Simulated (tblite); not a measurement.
## Geometry relaxation, with input and output: C6H12OSi (part 1 of 2)

System: C6H12OSi.
Method: GFN2-xTB geometry optimisation, gas phase (tblite 0.8.0).

It belongs to a series of runs on one base structure; here: H on Si replaced by isopropenyl.

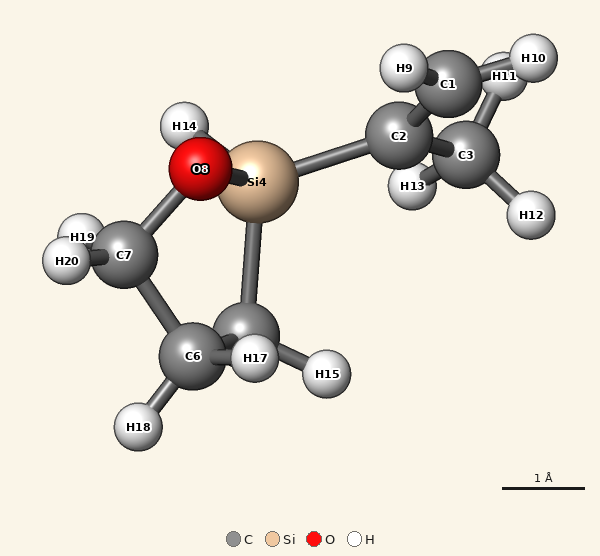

Figure 1. The input geometry (ball-and-stick view, seen at a tilt; atoms are numbered from 1 in the order of the input). Bond lengths as drawn: C–C 1.34 to 1.52 Å, C–H 1.08 to 1.13 Å, C–O 1.41 Å, C–Si 1.82 to 1.89 Å, H–Si 1.45 Å and O–Si 1.74 Å.

## Input
```
{"job": {"kind": "relax", "xc": "GFN2-xTB", "basis": "xTB"}, "charge": 0, "multiplicity": 1}
C     -2.080600    -1.085900     1.147300
C     -1.641400    -0.229700     0.218200
C     -2.565400     0.859500    -0.168500
Si     0.020800    -0.376800    -0.519100
C      1.118600     1.095900    -0.095600
C      2.225900     0.365600     0.636900
C      2.253800    -0.963900    -0.076000
O      1.021600    -1.571100     0.245700
H     -1.451500    -1.896400     1.475600
H     -3.082600    -0.948700     1.556200
H     -3.567200     0.450300    -0.477200
H     -2.716800     1.604400     0.616400
H     -2.147100     1.391300    -1.047100
H      0.000500    -0.687500    -1.935000
H      0.600200     1.799400     0.560000
H      1.534300     1.547000    -1.015600
H      1.952300     0.176000     1.696800
H      3.201800     0.833700     0.517700
H      2.191600    -0.771300    -1.168200
H      3.126200    -1.581100     0.189800
```

The first line tells a small driver script what to run in tblite; the rest is the geometry in Å.

Command:
```bash
OMP_NUM_THREADS=1 python <driver script> task.json out
```

## Output
```
step      E/eV     max force
  0    -673.12925    2.084
  1    -673.31822    1.426
  2    -673.41938    1.187
  3    -673.48778    0.956
  4    -673.60549    0.695
  5    -673.64412    0.654
  6    -673.70488    0.398
  7    -673.73975    0.384
  8    -673.77083    0.320
  9    -673.78971    0.337
 10    -673.80681    0.317
 11    -673.82532    0.327
 12    -673.84749    0.331
 13    -673.86838    0.394
 14    -673.88258    0.288
 15    -673.89162    0.213
 16    -673.89940    0.177
 17    -673.90700    0.195
 18    -673.91341    0.171
 19    -673.91824    0.142
 20    -673.92174    0.128
 21    -673.92446    0.148
 22    -673.92665    0.112
 23    -673.92831    0.112
 24    -673.92968    0.110
 25    -673.93093    0.081
 26    -673.93222    0.077
 27    -673.93379    0.124
 28    -673.93579    0.151
 29    -673.93811    0.118
 30    -673.94036    0.116
 31    -673.94263    0.129
 32    -673.94533    0.181
 33    -673.94915    0.208
 34    -673.95317    0.154
 35    -673.95619    0.110
 36    -673.95817    0.098
 37    -673.95999    0.118
 38    -673.96240    0.138
 39    -673.96523    0.124
 40    -673.96738    0.089
 41    -673.96881    0.101
 42    -673.97005    0.084
 43    -673.97152    0.094
 44    -673.97297    0.078
 45    -673.97391    0.061
 46    -673.97458    0.059
 47    -673.97520    0.059
 48    -673.97588    0.062
 49    -673.97655    0.065
 50    -673.97716    0.053
 51    -673.97776    0.055
 52    -673.97837    0.045
 53    -673.97892    0.047
 54    -673.97939    0.042
 55    -673.97990    0.055
 56    -673.98057    0.065
 57    -673.98137    0.062
 58    -673.98208    0.071
 59    -673.98261    0.064
 60    -673.98314    0.060
 61    -673.98396    0.084
 62    -673.98539    0.113
 63    -673.98711    0.094
 64    -673.98835    0.073
 65    -673.98934    0.069
 66    -673.99030    0.082
 67    -673.99142    0.110
 68    -673.99248    0.105
 69    -673.99341    0.055
 70    -673.99402    0.056
 71    -673.99476    0.076
 72    -673.99575    0.065
 73    -673.99664    0.066
 74    -673.99738    0.059
 75    -673.99803    0.059
 76    -673.99868    0.063
 77    -673.99926    0.106
 78    -674.00014    0.104
 79    -674.00134    0.071
 80    -674.00278    0.087
 81    -674.00393    0.077
 82    -674.00541    0.072
 83    -674.00652    0.074
 84    -674.00759    0.091
 85    -674.00873    0.085
 86    -674.01011    0.090
 87    -674.01176    0.073
 88    -674.01308    0.098
 89    -674.01566    0.112
 90    -674.01774    0.080
 91    -674.01872    0.163
 92    -674.01927    0.119
 93    -674.02019    0.052
 94    -674.02074    0.070
 95    -674.02143    0.078
 96    -674.02186    0.046
 97    -674.02218    0.031
 98    -674.02242    0.029
 99    -674.02268    0.033
100    -674.02291    0.029
101    -674.02312    0.033
102    -674.02328    0.030
103    -674.02338    0.039
104    -674.02345    0.021
105    -674.02352    0.020
106    -674.02359    0.021
107    -674.02366    0.016
108    -674.02373    0.014
109    -674.02381    0.020
110    -674.02389    0.020
111    -674.02395    0.021
112    -674.02400    0.016
113    -674.02405    0.015
114    -674.02411    0.017
115    -674.02415    0.015
116    -674.02418    0.010
```

## Trajectory as extended XYZ (Å, eV, eV/Å), 11 of the 117 frames kept, from step=0 to step=116
```
20
Properties=species:S:1:pos:R:3:forces:R:3 step=0 energy=-673.12925
C    -2.0806   -1.0859    1.1473    0.0610   0.2450  -0.2660
C    -1.6414   -0.2297    0.2182   -1.2310  -0.8270   1.4640
C    -2.5654    0.8595   -0.1685   -0.6010   0.6700  -1.5340
Si    0.0208   -0.3768   -0.5191    0.5570  -1.4240   0.6600
C     1.1186    1.0959   -0.0956   -0.0960   0.3670  -0.0290
C     2.2259    0.3656    0.6369    0.4870   0.0060   0.0350
C     2.2538   -0.9639   -0.0760    0.1140  -0.4920  -0.0890
O     1.0216   -1.5711    0.2457   -1.0100   1.1440  -1.2230
H    -1.4515   -1.8964    1.4756   -0.2500   0.0080   0.1130
H    -3.0826   -0.9487    1.5562    0.4120  -0.3140   0.0520
H    -3.5672    0.4503   -0.4772    0.9030   0.4050   0.3910
H    -2.7168    1.6044    0.6164    0.0220  -0.2630  -0.0250
H    -2.1471    1.3913   -1.0471   -0.3550  -0.1590   0.4140
H     0.0005   -0.6875   -1.9350   -0.0440  -0.0960  -0.3810
H     0.6002    1.7994    0.5600    0.3350   0.3370  -0.4070
H     1.5343    1.5470   -1.0156   -0.3290   0.2140   0.6690
H     1.9523    0.1760    1.6968    0.4010   0.2720  -0.6200
H     3.2018    0.8337    0.5177   -0.0030   0.2730   0.4080
H     2.1916   -0.7713   -1.1682    1.1260  -0.2590   0.4390
H     3.1262   -1.5811    0.1898   -0.5000  -0.1070  -0.0690
20
Properties=species:S:1:pos:R:3:forces:R:3 step=12 energy=-673.84749
C    -2.1468   -1.1277    1.2014   -0.0210  -0.1370   0.1520
C    -1.7348   -0.2773    0.2757    0.1600  -0.0210  -0.0150
C    -2.5967    0.8549   -0.1945   -0.0160   0.0790  -0.1770
Si   -0.0461   -0.3490   -0.5415    0.2620   0.0560  -0.1940
C     1.1220    1.1213   -0.0973   -0.2530  -0.0640  -0.0770
C     2.2721    0.3772    0.5889   -0.0640   0.0960  -0.0690
C     2.3221   -0.9896   -0.0748   -0.1400  -0.1990  -0.0920
O     1.0111   -1.5041   -0.0529   -0.1210  -0.1290   0.0900
H    -1.5248   -1.9317    1.5459    0.1330  -0.0820  -0.0140
H    -3.1157   -1.0706    1.6713   -0.1210   0.0910  -0.0560
H    -3.5855    0.5192   -0.4979   -0.0300  -0.0850   0.1080
H    -2.7106    1.5987    0.5863   -0.0760   0.0390   0.1810
H    -2.1418    1.3515   -1.0424    0.0520   0.0440  -0.1610
H    -0.1293   -0.5904   -1.9985   -0.1770   0.2480   0.0670
H     0.6843    1.8712    0.5668    0.1100  -0.0670  -0.1660
H     1.4689    1.6283   -1.0060   -0.0180  -0.0750   0.2740
H     2.0371    0.2206    1.6443    0.0460   0.1090  -0.0480
H     3.2140    0.9121    0.4969    0.1190  -0.0330   0.0470
H     2.6266   -0.8779   -1.1229    0.1390  -0.0390   0.0620
H     2.9687   -1.7261    0.4095    0.0150   0.1700   0.0870
20
Properties=species:S:1:pos:R:3:forces:R:3 step=23 energy=-673.92831
C    -2.1336   -1.1407    1.2034    0.0230  -0.0120   0.0040
C    -1.7094   -0.2855    0.2840   -0.0030  -0.0160   0.0020
C    -2.5897    0.8381   -0.1885   -0.0230   0.0100   0.0160
Si   -0.0453   -0.3284   -0.5819    0.0280   0.0300   0.0000
C     1.1145    1.1177   -0.1167    0.1010   0.0150   0.0280
C     2.2714    0.3818    0.5638    0.0200  -0.0580  -0.0120
C     2.3234   -1.0210   -0.0442   -0.0260   0.0000  -0.0030
O     1.0073   -1.5117   -0.1616   -0.0110   0.0160   0.0460
H    -1.5181   -1.9489    1.5547    0.0590  -0.0280  -0.0080
H    -3.1176   -1.0678    1.6434   -0.0110   0.0090  -0.0030
H    -3.5781    0.4702   -0.4527   -0.0390  -0.0090   0.0220
H    -2.7057    1.5802    0.5993   -0.0130   0.0060   0.0230
H    -2.1619    1.3327   -1.0553   -0.0150  -0.0050  -0.0180
H    -0.2856   -0.3763   -2.0303    0.0420  -0.0070  -0.0580
H     0.6857    1.8655    0.5457   -0.0070   0.0050   0.0010
H     1.4683    1.6416   -1.0027    0.0260  -0.0030  -0.0310
H     2.0629    0.2794    1.6311   -0.0020   0.0270  -0.0390
H     3.2328    0.8851    0.4440   -0.0590  -0.0020   0.0030
H     2.7677   -0.9853   -1.0462    0.0210   0.0190   0.0380
H     2.9058   -1.7159    0.5688   -0.1120   0.0020  -0.0100
20
Properties=species:S:1:pos:R:3:forces:R:3 step=35 energy=-673.95619
C    -2.0525   -1.1560    1.1684    0.0020   0.0140  -0.0230
C    -1.6890   -0.2706    0.2486   -0.0740  -0.0120   0.0080
C    -2.6417    0.8207   -0.1580    0.0120  -0.0290   0.0210
Si   -0.0413   -0.2504   -0.6543   -0.0810   0.0270   0.0580
C     1.1583    1.1514   -0.1549    0.0340  -0.0010   0.0110
C     2.2623    0.3767    0.5675    0.0270  -0.0350  -0.0030
C     2.2587   -1.0512    0.0132   -0.0050  -0.0030  -0.0330
O     0.9341   -1.4754   -0.1882    0.0140   0.0150   0.0750
H    -1.4065   -1.9510    1.4994    0.0340   0.0380  -0.0590
H    -3.0324   -1.1113    1.6252    0.0480  -0.0420   0.0230
H    -3.6390    0.4187   -0.3322    0.0370   0.0280  -0.0210
H    -2.7199    1.5611    0.6394    0.0350   0.0040  -0.0810
H    -2.2895    1.3123   -1.0606   -0.1000   0.0380   0.0260
H    -0.2112   -0.2833   -2.1146   -0.0440   0.0070   0.0100
H     0.7379    1.9191    0.4897   -0.0170   0.0010   0.0100
H     1.5668    1.6602   -1.0259   -0.0070  -0.0160  -0.0600
H     2.0487    0.3459    1.6367   -0.0270  -0.0520  -0.0110
H     3.2435    0.8301    0.4267    0.0250  -0.0080   0.0340
H     2.7691   -1.0712   -0.9569    0.0790  -0.0320   0.0540
H     2.7386   -1.7653    0.6890    0.0080   0.0590  -0.0380
20
Properties=species:S:1:pos:R:3:forces:R:3 step=46 energy=-673.97458
C    -1.9933   -1.1636    1.1307   -0.0060  -0.0070   0.0140
C    -1.7034   -0.2460    0.2171    0.0370  -0.0030   0.0080
C    -2.6954    0.8209   -0.1492    0.0060  -0.0130   0.0140
Si   -0.0478   -0.1997   -0.6696    0.0330   0.0130  -0.0340
C     1.1969    1.1679   -0.1803   -0.0090  -0.0030  -0.0060
C     2.2653    0.3695    0.5700   -0.0170   0.0110   0.0230
C     2.2311   -1.0685    0.0482   -0.0290   0.0030  -0.0010
O     0.8987   -1.4447   -0.1853   -0.0370  -0.0010  -0.0210
H    -1.2858   -1.9270    1.4049    0.0040   0.0140  -0.0070
H    -2.9468   -1.1879    1.6381   -0.0200  -0.0170  -0.0150
H    -3.6966    0.4056   -0.2478    0.0080   0.0030   0.0080
H    -2.7230    1.5728    0.6386   -0.0040   0.0500  -0.0320
H    -2.4236    1.3111   -1.0808   -0.0110  -0.0350   0.0320
H    -0.2147   -0.2218   -2.1306   -0.0270  -0.0100   0.0060
H     0.7924    1.9587    0.4476    0.0250   0.0030  -0.0180
H     1.6212    1.6442   -1.0638    0.0100  -0.0240   0.0140
H     2.0147    0.3482    1.6307    0.0000   0.0190   0.0350
H     3.2649    0.7904    0.4583   -0.0100   0.0070   0.0090
H     2.7871   -1.1497   -0.8926    0.0190   0.0000   0.0150
H     2.6526   -1.7697    0.7737    0.0300  -0.0100  -0.0450
```

The GFN2-xTB geometry optimisation behind this (20 atoms in its input) took 1.6 s (wall time) on one thread of Arm Neoverse N1, with a peak memory of 0.18 GiB. The host was shared with other jobs.
